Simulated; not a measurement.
**SiC: single-point calculation**

- system: SiC (20 atoms in the cell)
- method: DFT, PBE, plane waves, PAW, no spin polarisation

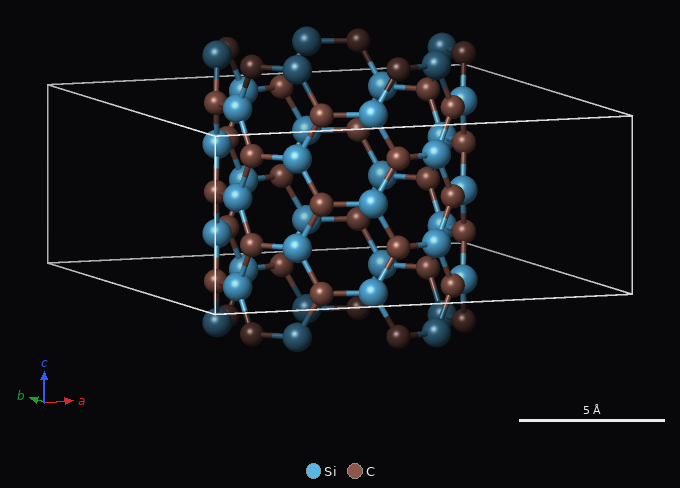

Figure 1. The structure as given in the input (ball-and-stick view of the 2 repeat of the cell, with the vacuum cut short, seen slightly off an axis; neighbours outside the cell are drawn fainter). An atom can appear more than once, as a periodic image.

Input:
```yaml
crystal:
  lattice:
    - [16.8, 0.0, 0.0]
    - [0.0, 17.3, 0.0]
    - [0.0, 0.0, 3.0979050542]
  atoms:
    - { symbol: Si, position: [0.7468691739, 0.5508759796, 0.5] }
    - { symbol: Si, position: [0.6689209704, 0.6820519465, 1.0] }
    - { symbol: Si, position: [0.526459371, 0.7436849086, 0.5] }
    - { symbol: Si, position: [0.373899342, 0.7122433211, 1.0] }
    - { symbol: Si, position: [0.2694901652, 0.5997372233, 0.5] }
    - { symbol: Si, position: [0.2531308261, 0.4491240204, 1.0] }
    - { symbol: Si, position: [0.3310790296, 0.3179480535, 0.5] }
    - { symbol: Si, position: [0.473540629, 0.2563150914, 1.0] }
    - { symbol: Si, position: [0.626100658, 0.2877566789, 0.5] }
    - { symbol: Si, position: [0.7305098348, 0.4002627767, 0.0] }
    - { symbol: C, position: [0.7359818385, 0.6018580292, 0.0] }
    - { symbol: C, position: [0.6292509795, 0.7170793069, 0.5] }
    - { symbol: C, position: [0.4731649886, 0.749387844, 1.0] }
    - { symbol: C, position: [0.3273313842, 0.6864380218, 0.5] }
    - { symbol: C, position: [0.2474274182, 0.5522820274, 1.0] }
    - { symbol: C, position: [0.2640181615, 0.3981419708, 0.5] }
    - { symbol: C, position: [0.3707490205, 0.2829206931, 1.0] }
    - { symbol: C, position: [0.5268350114, 0.250612156, 0.5] }
    - { symbol: C, position: [0.6726686158, 0.3135619782, 1.0] }
    - { symbol: C, position: [0.7525725818, 0.4477179726, 0.5] }
basis:
  ecutwfc: 420
kpoints:
  mp_grid: { grid: [1, 1, 15] }
hamiltonian:
  xc: pbe
scf:
  occupations: { method: gaussian, width: 0.05 }
  lower_state_search: "off"
output:
  forces: true
  eigenvalues: true
  stress: true
```

Run on 4 threads of Arm Neoverse V2, 24 GiB of memory available, shared host.

Run as:
```bash
dft run input.yaml --threads 4 --pin off --max-ram 11264MiB --backend cpu --events-out ev --progress --plain --runs-dir out
```

What the program printed:
```
Engine: dft, aarch64-unknown-linux-gnu
Pseudopotentials: kind: paw
Pseudopotential: Si, paw, valence charge 4, recommended cutoff 420 eV (normal), Si.paw
Pseudopotential: C, paw, valence charge 4, recommended cutoff 420 eV (normal), C.paw
Functional definition: PBE
  parameter kappa = 0.804
  parameter beta = 0.06672455060314922
  exchange = pbe_x(kappa = kappa, mu = beta*pi^2/3)
  correlation = pbe_c(beta = beta)
Crystal: 20 atoms, lattice volume = 900.375 Å³
Basis set: ecut = 420 eV, 17607 PW (Γ), exchange–correlation on 240×240×48 points (8 copies of the dense FFT grid, shifted against one another)
Bands: 60, of which v1, the nominal top of the filled ones, is band 40 counted from 1 (39 counted from 0)
Symmetry: 4 space group operations
Space group: P21/m (ITA 11), of the structure as read, at distance tolerance 9.7e-5 Å
k-points: 8 of 15
Non-local potential: Si, projectors of the file, l = 0: 2, l = 1: 2, l = 2: 2
Non-local potential: C, projectors of the file, l = 0: 2, l = 1: 2, l = 2: 1
PAW form: soft (Blöchl's): semilocal exchange-correlation on the pseudo side does not see the compensation charge
PAW one-centre angular grid: Si, 110 points (default); XC on 64 Gauss nodes
PAW one-centre angular grid: C, 110 points (default); XC on 64 Gauss nodes
Initial density: superposition of atomic densities (neutral atoms: chi_scale 0, normalization atom), corrected by the library's trained network
Initial wavefunctions: pseudopotential atomic-orbital guess
Functional: x = pbe(κ = 0.804, μ = 0.2195149727645171), c = pbe(β = 0.06672455060314922)
SCF iter   1: F=—  HF=-8859.921180 eV  |F-HF|=—  |Δ(HF+E_count)|=         —  Δρ=1.75e-3  dr2=1.81e-2  ethr=1.77e-3  ⟨swp⟩=13.6  Hψ=3260  notcnv=0  defer=10
preconditioner: auto → Resta (q_TF=auto, 1.823 Å⁻¹)  ε∞=2.2  [insulator: Δε(μ)=2.193 eV  Ē_g=9.908 eV  σ=0.050 eV  W_gap=1.00  n_scr=70 (ndim 8)  ℏωp=11.1 eV  f_vac=0.593  D(μ)=0.00/eV (n_scr^D=0)  ε∞_Penn≈2.2  vacuum switching on, ρ_ref=7.1e-3 e/Å³]
SCF iter   2: F=—  HF=-8859.935065 eV  |F-HF|=—  |Δ(HF+E_count)|=   1.39e-2  Δρ=8.58e-4  dr2=4.12e-3  ethr=2.27e-5  ⟨swp⟩=2.1  Hψ=872  notcnv=0  defer=80
SCF iter   3: F=—  HF=-8859.941695 eV  |F-HF|=—  |Δ(HF+E_count)|=   6.63e-3  Δρ=3.40e-4  dr2=8.46e-4  ethr=5.15e-6  ⟨swp⟩=3.0  Hψ=714  notcnv=0  defer=8
automatic band count: iteration 3 solves 49 bands in place of 60: the levels show a gap, and the empty bands left out lie too high to hold charge; the band table lists the bands solved (type scf.n_extra_bands for more)
SCF iter   4: F=—  HF=-8859.942395 eV  |F-HF|=—  |Δ(HF+E_count)|=   7.00e-4  Δρ=4.69e-5  dr2=1.77e-5  ethr=1.06e-6  ⟨swp⟩=2.0  Hψ=615  notcnv=0  defer=8
SCF iter   5: F=—  HF=-8859.942474 eV  |F-HF|=—  |Δ(HF+E_count)|=   7.96e-5  Δρ=1.63e-5  dr2=5.63e-6  ethr=2.21e-8  ⟨swp⟩=2.0  Hψ=692  notcnv=0  defer=8
SCF iter   6: F=—  HF=-8859.942475 eV  |F-HF|=—  |Δ(HF+E_count)|=   6.54e-7  Δρ=8.88e-6  dr2=2.01e-6  ethr=7.03e-9  ⟨swp⟩=2.6  Hψ=738  notcnv=0  defer=8
SCF iter   7: F=—  HF=-8859.942475 eV  |F-HF|=—  |Δ(HF+E_count)|=   1.93e-7  Δρ=2.57e-6  dr2=1.05e-7  ethr=2.52e-9  ⟨swp⟩=2.0  Hψ=524  notcnv=0  defer=11
SCF iter   8: F=-8859.942475 eV  HF=-8859.942475 eV  |F-HF|=2.15e-9  |Δ(HF+E_count)|=   3.21e-8  Δρ=9.98e-7  dr2=1.27e-8  ethr=1.25e-10  ⟨swp⟩=12.6  Hψ=1924  notcnv=0
SCF 1 converged in 8 iterations: F = -8859.942475 eV  dr2 = 1.27e-8
  greatest PAW one-centre occupation: 0.652 electrons in one spin orbital (limit 2), on the C atom at site 18 (counted from 0), in its partial waves of l = 0
SCF converged after 8 iterations
Free energy (F): -8859.942475 eV
Harris-Foulkes:  -8859.942475 eV  (|F-HF|=2.15e-9)
Internal energy: -8859.942475 eV  (E = F + TS)
E sigma→0 (E₀):  -8859.942475 eV
Fermi energy:    -0.609282 eV
--- Per-component energies (eV) ---
  E_band       = -590.393139
  E_kinetic    = 1314.354146
  E_local      = -13241.651533  (includes V_loc(G=0)·N_el)
  E_nonlocal   = 526.134728
  E_hartree    = 5982.847754
  E_xc         = -1034.171671
  E_vxc        = -1064.136816  (∫ρ·V_xc dr)
  E_paw        = -6119.889826  (= ΣΔE_a)
  E_vpaw       = -90.791109  (= ΣTr[D̂ρ^β])
  E_aug_tail   = 0.000145  (compensation charges beyond the density's cutoff)
  E_ewald      = 3712.433783
  E_smearing   = -0.000000  (= −TS)
  E_closure    = 0.000000  (closes the sum)
  Σ components = -8859.942475   (vs F -8859.942475, Δ=0.00e0)
--- Forces (eV/Å), atoms counted from 1 ---
  atom   1  Si    -0.00470771     0.01716197     0.00000000
  atom   2  Si    -0.01443309     0.01074345     0.00000000
  atom   3  Si    -0.01766538     0.00083966     0.00000000
  atom   4  Si    -0.01477910    -0.01016630     0.00000000
  atom   5  Si    -0.00593315    -0.01690158     0.00000000
  atom   6  Si     0.00470771    -0.01716197     0.00000000
  atom   7  Si     0.01443309    -0.01074345     0.00000000
  atom   8  Si     0.01766538    -0.00083966     0.00000000
  atom   9  Si     0.01477910     0.01016630     0.00000000
  atom  10  Si     0.00593315     0.01690158     0.00000000
  atom  11  C      0.00956526    -0.01486980     0.00000000
  atom  12  C      0.01645864    -0.00637409     0.00000000
  atom  13  C      0.01699740     0.00431440     0.00000000
  atom  14  C      0.01111139     0.01362463     0.00000000
  atom  15  C      0.00099051     0.01766861     0.00000000
  atom  16  C     -0.00956526     0.01486980     0.00000000
  atom  17  C     -0.01645864     0.00637409     0.00000000
  atom  18  C     -0.01699740    -0.00431440     0.00000000
  atom  19  C     -0.01111139    -0.01362463     0.00000000
  atom  20  C     -0.00099051    -0.01766861     0.00000000
  max |Σ_I F_I| component: 6.94e-18 eV/Å
--- Stress (GPa, compression-positive) ---
        0.004386       0.000060       0.000000
        0.000060       0.004590       0.000000
        0.000000       0.000000      -0.008389
  P = ⅓ Tr σ = 0.0002 GPa (0.002 kbar)
--- Band table (eV; the first three rows and the last of 8) ---
  k-point 0: bands = ["-15.5891", "-15.4093", "-15.4092", "-14.8843", "-14.8842", "-14.0639", "-14.0638", "-13.0870", "-13.0870", "-12.4982", "-9.5265", "-8.7368", "-8.7368", "-7.1846", "-7.1845", "-5.7471", "-5.6204", "-5.6202", "-5.5591", "-5.5590", "-4.6784", "-4.6067", "-4.6062", "-4.5570", "-4.5570", "-4.2160", "-4.2159", "-3.8587", "-3.8584", "-3.7454", "-3.7453", "-3.7350", "-3.7350", "-3.2771", "-3.2771", "-3.0792", "-3.0745", "-2.8502", "-2.8489", "-2.2817", "0.9795", "1.0604", "1.5098", "1.5137", "1.6441", "1.6591", "2.1203", "2.1766", "2.1788"]
  k-point 1: bands = ["-15.5339", "-15.3547", "-15.3546", "-14.8312", "-14.8311", "-14.0140", "-14.0139", "-13.0428", "-13.0427", "-12.4599", "-9.4822", "-8.7055", "-8.7054", "-7.1828", "-7.1828", "-5.6904", "-5.6448", "-5.6447", "-5.5056", "-5.5055", "-4.9783", "-4.8444", "-4.8444", "-4.6067", "-4.6061", "-4.4702", "-4.4701", "-3.9269", "-3.9268", "-3.8949", "-3.8949", "-3.7985", "-3.7982", "-3.3592", "-3.3592", "-3.3292", "-3.1334", "-2.7959", "-2.7947", "-2.2263", "1.0716", "1.0788", "1.5896", "1.5936", "1.7221", "1.7373", "2.2850", "2.3446", "2.3477"]
  k-point 2: bands = ["-15.3694", "-15.1916", "-15.1915", "-14.6731", "-14.6730", "-13.8660", "-13.8659", "-12.9137", "-12.9136", "-12.3501", "-9.3560", "-8.6262", "-8.6262", "-7.2201", "-7.2200", "-5.8254", "-5.8253", "-5.6948", "-5.5239", "-5.5238", "-5.5223", "-5.3544", "-5.3543", "-5.0309", "-5.0309", "-4.6599", "-4.6595", "-4.4917", "-4.4917", "-4.1052", "-4.1051", "-3.9673", "-3.6427", "-3.6425", "-3.4861", "-3.4861", "-3.3200", "-2.6513", "-2.6501", "-2.0876", "1.1175", "1.3124", "1.6661", "1.6691", "1.9016", "1.9160", "2.4372", "2.5094", "2.5135"]
  k-point 7: bands = ["-13.1287", "-13.0164", "-13.0163", "-12.7461", "-12.7461", "-12.5583", "-12.5307", "-12.5307", "-12.5221", "-12.5221", "-9.6149", "-9.6148", "-9.4049", "-9.4048", "-9.1687", "-9.1687", "-8.6976", "-8.6914", "-8.6913", "-8.1547", "-6.6220", "-6.0166", "-5.9244", "-5.9243", "-5.3949", "-5.3949", "-4.8911", "-4.8910", "-4.6481", "-4.6481", "-3.1064", "-2.9644", "-2.9643", "-2.6282", "-2.6279", "-2.4847", "-2.4257", "-2.4256", "-2.3921", "-2.3918", "0.4965", "0.4972", "0.6119", "0.6126", "1.0829", "1.0843", "1.4708", "1.4872", "1.4882"]
```

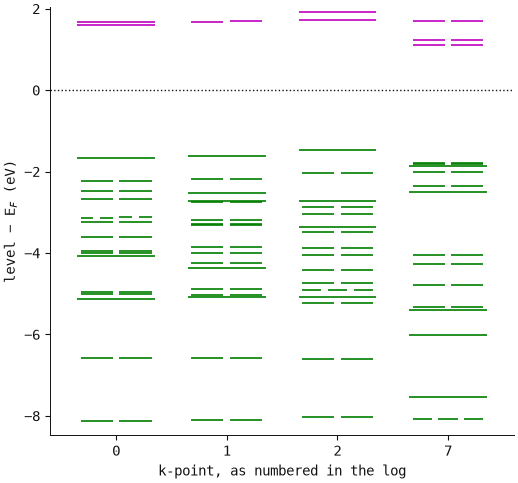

Figure 2. Kohn–Sham levels near the Fermi level (dotted) at the few k-points that the log prints; levels within 0.02 eV of each other stand side by side. Among these points the highest filled and lowest empty levels are 2.58 eV apart; the gap on the full mesh, 2.21 eV, has an edge at a point that isn't printed.

Results in brief:

- outcome: converged
- electrons treated: 80
- free energy: −8859.9425 eV
- Fermi energy: −0.609 eV
- gap on the k-point mesh: 2.21 eV
- largest force (length of the vector): 0.018 eV/Å
- wall time: 8.2 s (CPU time 31 s)
- peak memory: 1.9 GiB

Remarks:

Settings chosen away from the usual ones: scf.lower_state_search set to off.
